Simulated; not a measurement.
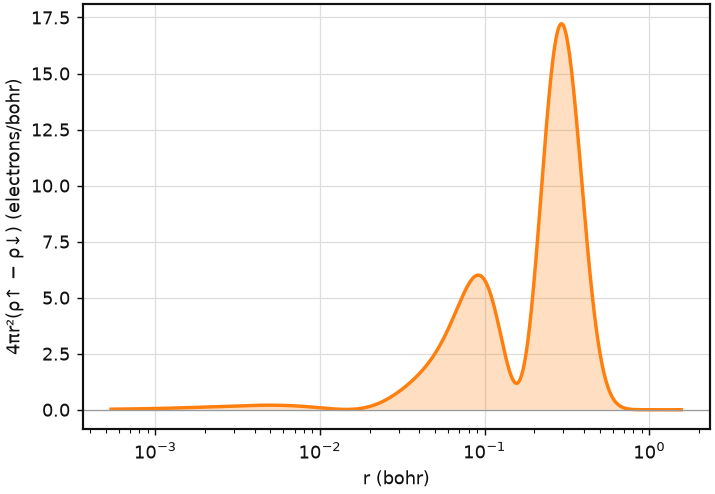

Np⁵⁰⁺ (Z = 93, 43 electrons); electrons: [Ar] 3d10 4s1.5 4p6 4d7 4f0.5 (4s: 1 up, 0.5 down, 4d: 5 up, 2 down, 4f: 0.5 up, 0 down). The calculation used the in-house radial solver at this level: scalar-relativistic Kohn-Sham, BLYP, spin-polarised, spherical densities, point nucleus.

```
Z 93
configuration [Ar] 3d10 4s1.5 4p6 4d7 4f0.5 5s0 5p0
relativity scalar-relativistic
functional b88,lyp
spin polarised
nucleus point
c 137.035999084
```

The plot shows the radial spin density.

Question: Read the plot.

Answer: The curve integrates to 4 unpaired electrons, held by 4s (+0.5), 4d (+3) and 4f (+0.5). Its largest value, 17.2 electrons/bohr, lies near r = 0.29 bohr. Regions of the opposite sign are negligible.

Cost: the run behind this took 0.24 s (wall time) on one thread (processor not recorded).
